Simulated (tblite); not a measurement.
# Geometry relaxation, with input and output: C6H14O3

System: C6H14O3.
Method: GFN2-xTB geometry optimisation, gas phase (tblite 0.8.0).

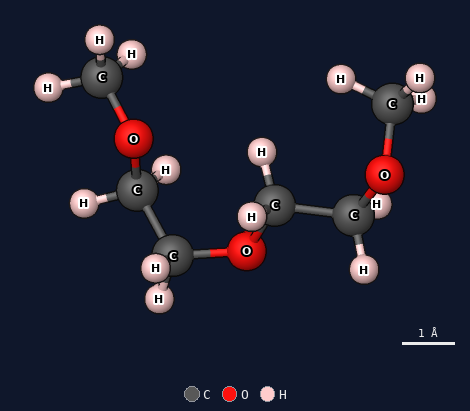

**Figure 1.** The structure as given in the input (ball-and-stick view, seen at a tilt).

Input file:
```
{"job": {"xc": "GFN2-xTB", "basis": "xTB", "kind": "relax"}, "charge": 0, "multiplicity": 1}
C      3.236200     1.087600     0.142500
O      3.150400    -0.279400     0.487200
C      2.228000    -1.020400    -0.290700
C      0.770200    -0.779200     0.131400
O     -0.087500    -1.618900    -0.637800
C     -1.438100    -1.661600    -0.160300
C     -2.208800    -0.367400    -0.434300
O     -1.908200     0.603400     0.585600
C     -2.598100     1.817600     0.352000
H      2.283400     1.600900     0.370300
H      4.015100     1.552700     0.738000
H      3.476500     1.201700    -0.913400
H      2.452800    -2.078600    -0.166300
H      2.357100    -0.795400    -1.362600
H      0.662600    -1.009600     1.208300
H      0.500300     0.263600     0.000900
H     -1.916700    -2.475500    -0.697600
H     -1.434100    -1.923500     0.907800
H     -3.284500    -0.579600    -0.393400
H     -1.936000     0.036300    -1.406400
H     -2.347800     2.524300     1.156600
H     -3.686300     1.662000     0.364600
H     -2.291200     2.265800    -0.591900
```

The first line tells a small driver script what to run in tblite; the rest is the geometry in Å.

Run as:
```bash
OMP_NUM_THREADS=1 python <driver script> task.json out
```

Output:
```
step      E/eV     max force
  0    -874.91033    1.204
  1    -874.95349    0.278
  2    -874.96327    0.239
  3    -874.97540    0.265
  4    -874.98383    0.266
  5    -874.98768    0.136
  6    -874.98937    0.107
  7    -874.99064    0.089
  8    -874.99160    0.076
  9    -874.99226    0.046
 10    -874.99278    0.051
 11    -874.99337    0.061
 12    -874.99408    0.065
 13    -874.99476    0.053
 14    -874.99523    0.040
 15    -874.99523    0.040
 16    -874.99542    0.037
 17    -874.99591    0.029
 18    -874.99604    0.030
 19    -874.99637    0.024
 20    -874.99652    0.030
 21    -874.99670    0.032
 22    -874.99684    0.025
 23    -874.99700    0.028
 24    -874.99715    0.027
 25    -874.99732    0.029
 26    -874.99748    0.029
 27    -874.99765    0.027
 28    -874.99782    0.035
 29    -874.99801    0.035
 30    -874.99819    0.029
 31    -874.99833    0.024
 32    -874.99842    0.021
 33    -874.99849    0.016
 34    -874.99855    0.017
 35    -874.99861    0.016
 36    -874.99866    0.015
 37    -874.99872    0.015
 38    -874.99881    0.020
 39    -874.99893    0.026
 40    -874.99908    0.024
 41    -874.99925    0.026
 42    -874.99942    0.028
 43    -874.99959    0.029
 44    -874.99974    0.029
 45    -874.99983    0.022
 46    -874.99990    0.020
 47    -874.99996    0.020
 48    -875.00003    0.016
 49    -875.00010    0.016
 50    -875.00016    0.014
 51    -875.00020    0.016
 52    -875.00025    0.016
 53    -875.00031    0.018
 54    -875.00036    0.017
 55    -875.00042    0.019
 56    -875.00049    0.018
 57    -875.00055    0.017
 58    -875.00063    0.019
 59    -875.00072    0.026
 60    -875.00084    0.031
 61    -875.00098    0.028
 62    -875.00112    0.028
 63    -875.00124    0.023
 64    -875.00133    0.019
 65    -875.00140    0.018
 66    -875.00146    0.015
 67    -875.00149    0.015
 68    -875.00152    0.012
 69    -875.00154    0.010
 70    -875.00157    0.010
 71    -875.00158    0.010
 72    -875.00160    0.012
 73    -875.00162    0.012
 74    -875.00165    0.014
 75    -875.00168    0.015
 76    -875.00170    0.009
 77    -875.00172    0.009
 78    -875.00173    0.009
 79    -875.00175    0.009
 80    -875.00177    0.009
 81    -875.00178    0.010
 82    -875.00180    0.013
 83    -875.00182    0.013
 84    -875.00183    0.010
 85    -875.00185    0.010
 86    -875.00186    0.009
 87    -875.00187    0.010
 88    -875.00189    0.013
 89    -875.00191    0.009
 90    -875.00192    0.007
 91    -875.00192    0.007
 92    -875.00193    0.008
 93    -875.00194    0.008
 94    -875.00196    0.009
 95    -875.00197    0.009
 96    -875.00199    0.010
 97    -875.00201    0.014
 98    -875.00204    0.015
 99    -875.00207    0.013
100    -875.00210    0.012
101    -875.00214    0.014
102    -875.00217    0.014
103    -875.00220    0.015
104    -875.00224    0.019
105    -875.00230    0.023
106    -875.00238    0.031
107    -875.00251    0.031
108    -875.00262    0.026
109    -875.00272    0.031
110    -875.00282    0.031
111    -875.00297    0.038
112    -875.00309    0.030
113    -875.00319    0.021
114    -875.00324    0.017
115    -875.00331    0.017
116    -875.00337    0.014
117    -875.00343    0.014
118    -875.00348    0.013
119    -875.00352    0.013
120    -875.00356    0.014
121    -875.00360    0.012
122    -875.00364    0.011
123    -875.00366    0.009
124    -875.00369    0.011
125    -875.00370    0.014
126    -875.00372    0.009
127    -875.00375    0.011
128    -875.00377    0.010
129    -875.00378    0.009
130    -875.00380    0.008
131    -875.00381    0.005
132    -875.00381    0.004
133    -875.00382    0.003
```

Trajectory as extended XYZ (Å, eV, eV/Å), 10 of the 12 frames kept, from step=0 to step=133:
```
23
Properties=species:S:1:pos:R:3:forces:R:3 step=0 energy=-874.91033
C     3.2362    1.0876    0.1425   -0.6140  -0.0500   0.1950
O     3.1504   -0.2794    0.4872    0.0250  -0.1480  -0.0960
C     2.2280   -1.0204   -0.2907   -0.0490   0.2200  -0.1500
C     0.7702   -0.7792    0.1314   -0.1420  -0.4470   0.1510
O    -0.0875   -1.6189   -0.6378   -0.3620   0.1030   0.3740
C    -1.4381   -1.6616   -0.1603    0.8590   0.1150  -0.1740
C    -2.2088   -0.3674   -0.4343    0.1620   0.2520   1.1660
O    -1.9082    0.6034    0.5856   -0.3590   0.0000  -0.5670
C    -2.5981    1.8176    0.3520    0.1160  -0.0430   0.5440
H     2.2834    1.6009    0.3703    0.2720  -0.0390  -0.1740
H     4.0151    1.5527    0.7380    0.1240  -0.1950   0.1210
H     3.4765    1.2017   -0.9134   -0.0120   0.0760  -0.2110
H     2.4528   -2.0786   -0.1663    0.1470  -0.0450   0.2200
H     2.3571   -0.7954   -1.3626   -0.1010   0.1000   0.1050
H     0.6626   -1.0096    1.2083    0.0430  -0.0320  -0.2100
H     0.5003    0.2636    0.0009   -0.1180   0.3130  -0.1270
H    -1.9167   -2.4755   -0.6976    0.0300  -0.1080  -0.2290
H    -1.4341   -1.9235    0.9078   -0.0910   0.2920  -0.0220
H    -3.2845   -0.5796   -0.3934   -0.0590   0.0010  -0.1440
H    -1.9360    0.0363   -1.4064    0.0270   0.0050  -0.2780
H    -2.3478    2.5243    1.1566    0.0500  -0.3820  -0.1280
H    -3.6863    1.6620    0.3646    0.1050  -0.0100  -0.1180
H    -2.2912    2.2658   -0.5919   -0.0520   0.0220  -0.2480
23
Properties=species:S:1:pos:R:3:forces:R:3 step=12 energy=-874.99408
C     3.2179    1.0809    0.1395    0.0130  -0.0140  -0.0050
O     3.1406   -0.2853    0.4662    0.0230  -0.0080  -0.0060
C     2.2118   -1.0177   -0.2945    0.0120   0.0020  -0.0020
C     0.7632   -0.7771    0.1439    0.0230   0.0210   0.0040
O    -0.0802   -1.6170   -0.6150    0.0090  -0.0180  -0.0140
C    -1.4072   -1.6479   -0.1604   -0.0640   0.0100  -0.0030
C    -2.1983   -0.3592   -0.4197   -0.0010  -0.0480  -0.0350
O    -1.9136    0.6037    0.5689    0.0400  -0.0340   0.0280
C    -2.5955    1.8106    0.3561    0.0140   0.0110   0.0020
H     2.2864    1.6131    0.3599    0.0220   0.0000   0.0120
H     4.0186    1.4904    0.7530   -0.0070   0.0170  -0.0240
H     3.4617    1.2155   -0.9223   -0.0010   0.0190   0.0220
H     2.4636   -2.0691   -0.1394   -0.0230  -0.0130   0.0060
H     2.3148   -0.7886   -1.3643   -0.0200   0.0060  -0.0050
H     0.6667   -1.0063    1.2141   -0.0070   0.0010   0.0200
H     0.4865    0.2731   -0.0048   -0.0100   0.0250   0.0080
H    -1.8797   -2.4621   -0.7158    0.0120  -0.0040   0.0210
H    -1.4407   -1.8676    0.9161   -0.0100   0.0080   0.0000
H    -3.2753   -0.5947   -0.4020    0.0320   0.0130  -0.0520
H    -1.9385    0.0315   -1.4165   -0.0320  -0.0280   0.0150
H    -2.3208    2.4758    1.1702    0.0140   0.0160   0.0460
H    -3.6813    1.6606    0.3559   -0.0350  -0.0120   0.0060
H    -2.3055    2.2645   -0.5987   -0.0020   0.0300  -0.0450
23
Properties=species:S:1:pos:R:3:forces:R:3 step=24 energy=-874.99715
C     3.2257    1.0794    0.1386   -0.0050   0.0000  -0.0020
O     3.1537   -0.2898    0.4546   -0.0040   0.0020   0.0110
C     2.2079   -1.0140   -0.2937    0.0090   0.0010  -0.0010
C     0.7607   -0.7689    0.1518    0.0180   0.0000   0.0040
O    -0.0805   -1.6160   -0.6049    0.0130   0.0070  -0.0040
C    -1.4117   -1.6490   -0.1584    0.0040  -0.0100   0.0040
C    -2.2000   -0.3640   -0.4324    0.0080  -0.0010  -0.0140
O    -1.9103    0.5982    0.5564   -0.0080   0.0020  -0.0020
C    -2.5933    1.8081    0.3574    0.0010   0.0040   0.0020
H     2.2951    1.6051    0.3741    0.0010   0.0160   0.0090
H     4.0301    1.4927    0.7444    0.0040  -0.0220  -0.0010
H     3.4584    1.2268   -0.9233   -0.0080  -0.0010  -0.0060
H     2.4502   -2.0679   -0.1384   -0.0050  -0.0020  -0.0060
H     2.3029   -0.7864   -1.3646   -0.0230  -0.0040  -0.0080
H     0.6651   -0.9994    1.2225    0.0020   0.0230   0.0020
H     0.4812    0.2812    0.0011   -0.0050  -0.0150   0.0110
H    -1.8749   -2.4724   -0.7062   -0.0050  -0.0090  -0.0100
H    -1.4507   -1.8591    0.9191   -0.0060   0.0110   0.0240
H    -3.2780   -0.5908   -0.4255    0.0110  -0.0060  -0.0030
H    -1.9343    0.0185   -1.4292    0.0020   0.0090  -0.0160
H    -2.3117    2.4645    1.1784   -0.0050  -0.0060   0.0000
H    -3.6805    1.6566    0.3647    0.0160   0.0050   0.0000
H    -2.3102    2.2733   -0.5961   -0.0140  -0.0070   0.0090
23
Properties=species:S:1:pos:R:3:forces:R:3 step=48 energy=-875.00003
C     3.2367    1.0746    0.1443   -0.0040   0.0040   0.0000
O     3.1612   -0.2983    0.4418    0.0080   0.0020   0.0050
C     2.2011   -1.0077   -0.3001    0.0090  -0.0030  -0.0010
C     0.7598   -0.7686    0.1649    0.0010  -0.0020  -0.0040
O    -0.0747   -1.6405   -0.5710   -0.0150   0.0030   0.0060
C    -1.4131   -1.6498   -0.1456   -0.0110   0.0100   0.0000
C    -2.1798   -0.3586   -0.4553   -0.0010  -0.0080   0.0000
O    -1.9117    0.6000    0.5437    0.0000  -0.0110  -0.0040
C    -2.6106    1.8022    0.3566   -0.0010  -0.0070  -0.0020
H     2.3380    1.6156    0.4580   -0.0090  -0.0020   0.0070
H     4.0934    1.4592    0.6949    0.0010  -0.0060   0.0010
H     3.3923    1.2366   -0.9293   -0.0020   0.0040  -0.0030
H     2.4412   -2.0645   -0.1634   -0.0050  -0.0090   0.0000
H     2.2789   -0.7666   -1.3696   -0.0080  -0.0050  -0.0070
H     0.6781   -0.9798    1.2409    0.0070   0.0000  -0.0060
H     0.4629    0.2740   -0.0008    0.0130   0.0050   0.0060
H    -1.8776   -2.4793   -0.6843    0.0110   0.0080   0.0060
H    -1.4749   -1.8333    0.9368    0.0100   0.0000  -0.0110
H    -3.2591   -0.5764   -0.4829    0.0080   0.0030   0.0020
H    -1.8793    0.0208   -1.4443    0.0030  -0.0070   0.0110
H    -2.3254    2.4580    1.1765   -0.0040   0.0050  -0.0050
H    -3.6950    1.6381    0.3782   -0.0100   0.0010  -0.0010
H    -2.3469    2.2715   -0.5996    0.0010   0.0140  -0.0010
23
Properties=species:S:1:pos:R:3:forces:R:3 step=60 energy=-875.00084
C     3.2348    1.0693    0.1497    0.0000   0.0020  -0.0010
O     3.1728   -0.3091    0.4262    0.0040   0.0030   0.0000
C     2.2042   -1.0143   -0.3087    0.0140  -0.0010  -0.0020
C     0.7674   -0.7698    0.1667    0.0180   0.0050  -0.0020
O    -0.0736   -1.6379   -0.5656    0.0160  -0.0050   0.0110
C    -1.4104   -1.6445   -0.1367    0.0040   0.0100   0.0010
C    -2.1720   -0.3537   -0.4562   -0.0080   0.0220   0.0070
O    -1.9182    0.6084    0.5434    0.0050   0.0160   0.0080
C    -2.6275    1.8048    0.3514   -0.0050  -0.0080  -0.0060
H     2.3492    1.6048    0.5075   -0.0100  -0.0140   0.0050
H     4.1119    1.4452    0.6735    0.0040  -0.0050   0.0040
H     3.3493    1.2513   -0.9258   -0.0020  -0.0030  -0.0040
H     2.4397   -2.0725   -0.1746    0.0080  -0.0030   0.0040
H     2.2747   -0.7739   -1.3792   -0.0070   0.0030  -0.0020
H     0.6941   -0.9823    1.2431   -0.0060   0.0000  -0.0100
H     0.4779    0.2755    0.0045   -0.0160  -0.0050   0.0050
H    -1.8746   -2.4772   -0.6699   -0.0060   0.0050  -0.0050
H    -1.4705   -1.8240    0.9459    0.0070   0.0110   0.0060
H    -3.2504   -0.5683   -0.4990   -0.0160  -0.0080  -0.0040
H    -1.8542    0.0226   -1.4404   -0.0100   0.0000  -0.0100
H    -2.3514    2.4670    1.1704   -0.0040  -0.0220  -0.0220
H    -3.7110    1.6304    0.3702    0.0070   0.0020   0.0010
H    -2.3670    2.2754   -0.6058    0.0050  -0.0040   0.0170
23
Properties=species:S:1:pos:R:3:forces:R:3 step=72 energy=-875.00160
C     3.2324    1.0618    0.1556   -0.0010   0.0010   0.0010
O     3.1929   -0.3223    0.4052   -0.0020   0.0000   0.0040
C     2.2121   -1.0219   -0.3179    0.0020  -0.0010  -0.0020
C     0.7800   -0.7721    0.1694    0.0010   0.0000  -0.0010
O    -0.0677   -1.6359   -0.5600    0.0020  -0.0020   0.0000
C    -1.4041   -1.6334   -0.1292    0.0040  -0.0020   0.0020
C    -2.1676   -0.3455   -0.4578    0.0000  -0.0070  -0.0020
O    -1.9245    0.6191    0.5416    0.0060   0.0000  -0.0100
C    -2.6449    1.8071    0.3442    0.0000   0.0010  -0.0010
H     2.3542    1.5775    0.5577    0.0000   0.0040   0.0020
H     4.1246    1.4350    0.6554    0.0000   0.0010   0.0020
H     3.3051    1.2675   -0.9193   -0.0010  -0.0020  -0.0010
H     2.4453   -2.0806   -0.1846    0.0010  -0.0040  -0.0070
H     2.2706   -0.7820   -1.3893    0.0030   0.0020  -0.0030
H     0.7118   -0.9871    1.2455   -0.0020  -0.0030  -0.0020
H     0.4885    0.2734    0.0113    0.0020   0.0030   0.0020
H    -1.8715   -2.4698   -0.6539    0.0000   0.0010   0.0070
H    -1.4606   -1.8003    0.9556   -0.0060  -0.0020   0.0010
H    -3.2451   -0.5666   -0.5069   -0.0010   0.0030   0.0020
H    -1.8468    0.0294   -1.4418   -0.0060   0.0000   0.0020
H    -2.3807    2.4719    1.1639   -0.0010   0.0020   0.0040
H    -3.7263    1.6217    0.3562   -0.0040   0.0000   0.0010
H    -2.3825    2.2802   -0.6105    0.0050   0.0030  -0.0030
23
Properties=species:S:1:pos:R:3:forces:R:3 step=84 energy=-875.00183
C     3.2298    1.0602    0.1606    0.0010  -0.0020   0.0010
O     3.1945   -0.3254    0.4031    0.0030  -0.0030   0.0020
C     2.2151   -1.0231   -0.3237    0.0000   0.0020   0.0010
C     0.7840   -0.7760    0.1686   -0.0010   0.0000  -0.0020
O    -0.0680   -1.6374   -0.5586   -0.0030   0.0000   0.0000
C    -1.4035   -1.6312   -0.1248   -0.0020   0.0020   0.0010
C    -2.1684   -0.3451   -0.4587    0.0020  -0.0030  -0.0010
O    -1.9186    0.6258    0.5332   -0.0030   0.0010  -0.0090
C    -2.6464    1.8102    0.3393    0.0000   0.0010  -0.0040
H     2.3542    1.5727    0.5727    0.0010   0.0020   0.0030
H     4.1258    1.4321    0.6545   -0.0020   0.0020   0.0010
H     3.2924    1.2707   -0.9139    0.0030   0.0040   0.0000
H     2.4504   -2.0825   -0.1979   -0.0030   0.0030  -0.0010
H     2.2741   -0.7759   -1.3937   -0.0100   0.0000   0.0010
H     0.7201   -0.9941    1.2446    0.0020  -0.0010  -0.0050
H     0.4927    0.2702    0.0149   -0.0020  -0.0010   0.0010
H    -1.8723   -2.4710   -0.6429   -0.0030   0.0030   0.0040
H    -1.4593   -1.7911    0.9613    0.0040  -0.0040  -0.0020
H    -3.2467   -0.5657   -0.4990    0.0090   0.0010   0.0020
H    -1.8545    0.0232   -1.4475   -0.0010  -0.0010   0.0060
H    -2.3894    2.4724    1.1636   -0.0020  -0.0020  -0.0020
H    -3.7267    1.6174    0.3466    0.0050   0.0020   0.0030
H    -2.3839    2.2907   -0.6119    0.0020  -0.0040   0.0000
23
Properties=species:S:1:pos:R:3:forces:R:3 step=108 energy=-875.00262
C     3.2251    1.0568    0.1940   -0.0010   0.0050  -0.0090
O     3.2027   -0.3401    0.3628    0.0000   0.0170  -0.0030
C     2.2049   -1.0049   -0.3697    0.0040  -0.0050   0.0080
C     0.7881   -0.7887    0.1736   -0.0020  -0.0030  -0.0020
O    -0.0743   -1.6486   -0.5434   -0.0020  -0.0070  -0.0030
C    -1.4050   -1.6349   -0.0957    0.0000  -0.0040   0.0030
C    -2.1705   -0.3540   -0.4452   -0.0030  -0.0010   0.0020
O    -1.8970    0.6427    0.5142   -0.0040  -0.0020   0.0090
C    -2.6302    1.8198    0.3002    0.0000   0.0060  -0.0010
H     2.3514    1.5409    0.6443    0.0200  -0.0090   0.0000
H     4.1266    1.4070    0.6942   -0.0140   0.0060   0.0010
H     3.2721    1.3257   -0.8687   -0.0030  -0.0060   0.0100
H     2.4452   -2.0677   -0.2949    0.0010  -0.0100  -0.0240
H     2.2324   -0.7095   -1.4290    0.0080  -0.0050   0.0150
H     0.7645   -1.0326    1.2459   -0.0060   0.0070  -0.0030
H     0.4753    0.2550    0.0514   -0.0020   0.0050   0.0080
H    -1.8807   -2.4828   -0.5938   -0.0040   0.0050  -0.0070
H    -1.4501   -1.7782    0.9928    0.0070   0.0040   0.0080
H    -3.2503   -0.5677   -0.4552   -0.0080  -0.0210  -0.0060
H    -1.8776   -0.0131   -1.4498    0.0090  -0.0010  -0.0020
H    -2.3760    2.5008    1.1093    0.0130   0.0000   0.0050
H    -3.7090    1.6212    0.3147   -0.0120   0.0050   0.0030
H    -2.3723    2.2800   -0.6616   -0.0030   0.0130  -0.0140
23
Properties=species:S:1:pos:R:3:forces:R:3 step=120 energy=-875.00356
C     3.2214    1.0481    0.2295    0.0010  -0.0020  -0.0020
O     3.2161   -0.3564    0.3164   -0.0040   0.0030   0.0010
C     2.1963   -0.9851   -0.4179   -0.0020   0.0000  -0.0010
C     0.7965   -0.8029    0.1815    0.0020   0.0030  -0.0030
O    -0.0779   -1.6645   -0.5193    0.0000   0.0020   0.0020
C    -1.4048   -1.6377   -0.0603   -0.0020  -0.0010  -0.0010
C    -2.1720   -0.3641   -0.4335   -0.0030   0.0000  -0.0040
O    -1.8976    0.6556    0.5017   -0.0100  -0.0020  -0.0090
C    -2.6240    1.8321    0.2587    0.0000   0.0020   0.0010
H     2.3601    1.4949    0.7370    0.0020   0.0000   0.0060
H     4.1359    1.3789    0.7185   -0.0010   0.0020   0.0060
H     3.2291    1.3797   -0.8159   -0.0030  -0.0050  -0.0070
H     2.4397   -2.0501   -0.4127   -0.0010   0.0020   0.0050
H     2.1917   -0.6321   -1.4596   -0.0040   0.0000   0.0040
H     0.8160   -1.0660    1.2499    0.0010  -0.0040  -0.0120
H     0.4614    0.2372    0.0909    0.0020   0.0000   0.0040
H    -1.8873   -2.4924   -0.5398    0.0010  -0.0090   0.0040
H    -1.4427   -1.7600    1.0312    0.0100   0.0060  -0.0020
H    -3.2512   -0.5836   -0.4369    0.0040   0.0110  -0.0020
H    -1.8802   -0.0460   -1.4461   -0.0050   0.0000   0.0050
H    -2.3519    2.5340    1.0442    0.0020   0.0020  -0.0020
H    -3.7049    1.6455    0.2930    0.0090  -0.0020   0.0000
H    -2.3744    2.2622   -0.7200    0.0000  -0.0090   0.0080
23
Properties=species:S:1:pos:R:3:forces:R:3 step=133 energy=-875.00382
C     3.2175    1.0445    0.2461    0.0000   0.0010  -0.0010
O     3.2184   -0.3616    0.2982   -0.0010   0.0000  -0.0010
C     2.1916   -0.9752   -0.4390   -0.0020  -0.0010   0.0000
C     0.7995   -0.8091    0.1817   -0.0020  -0.0010   0.0000
O    -0.0812   -1.6654   -0.5175   -0.0010  -0.0010  -0.0010
C    -1.4042   -1.6376   -0.0465    0.0000   0.0000  -0.0010
C    -2.1760   -0.3694   -0.4291    0.0010   0.0000   0.0010
O    -1.8954    0.6594    0.4940    0.0020   0.0000   0.0020
C    -2.6172    1.8361    0.2403    0.0010  -0.0010   0.0010
H     2.3603    1.4752    0.7742    0.0010   0.0000   0.0020
H     4.1358    1.3670    0.7335    0.0010   0.0010   0.0010
H     3.2120    1.4010   -0.7912   -0.0010   0.0000  -0.0020
H     2.4361   -2.0396   -0.4600    0.0010   0.0000   0.0010
H     2.1739   -0.5987   -1.4721    0.0020   0.0010   0.0020
H     0.8368   -1.0891    1.2452    0.0000  -0.0010   0.0000
H     0.4574    0.2302    0.1123    0.0010   0.0010   0.0000
H    -1.8889   -2.5009   -0.5083   -0.0010   0.0010   0.0000
H    -1.4294   -1.7441    1.0468   -0.0010   0.0010  -0.0010
H    -3.2554   -0.5868   -0.4245    0.0010  -0.0030   0.0000
H    -1.8897   -0.0615   -1.4463   -0.0010  -0.0010  -0.0010
H    -2.3377    2.5467    1.0153    0.0000   0.0010  -0.0010
H    -3.6985    1.6544    0.2824    0.0000   0.0010   0.0010
H    -2.3704    2.2517   -0.7449    0.0000  -0.0010   0.0000
```

Summary:

| quantity | value |
| --- | --- |
| outcome | converged |
| total energy | −875.0038 eV |
| hardware | 1 CPU thread, shared host |
| wall time | 0.92 s |
| peak memory | 0.2 GiB |

Hardware: one thread of Arm Neoverse V1. The machine was shared with other jobs.
